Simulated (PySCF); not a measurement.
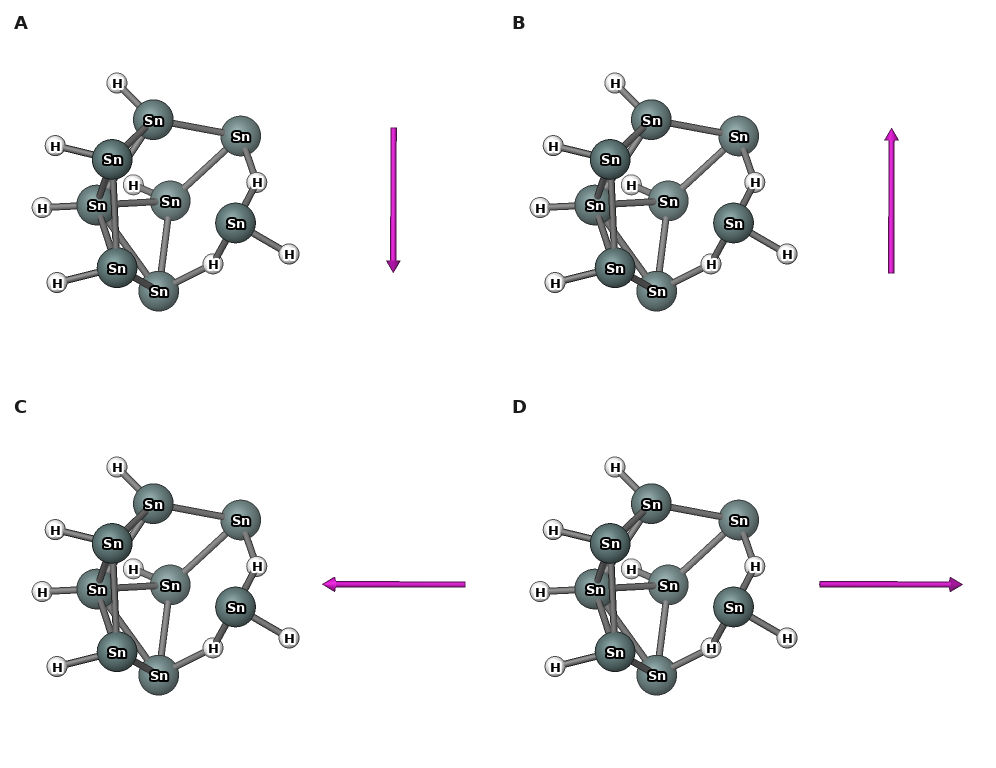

The same molecule four times, each with an arrow. Computed geometry: PBE0-D3(BJ)/def2-SVP optimisation. No frequency run is at hand to confirm it as a minimum. Method: ωB97X-D/def2-SVPD, gas phase, core potentials on Sn (PySCF 2.14.0).

### Which arrow points along the dipole moment, from the negative to the positive end?

D. The dipole moment is 1.89 D.

Timing: the TDDFT wB97X-D/def2-SVPD run behind this (16 atoms in its input) took 8 min of wall time on 2 threads of AMD EPYC 9R45, with a peak memory of 3.5 GiB. The host was shared, so the time is rough.
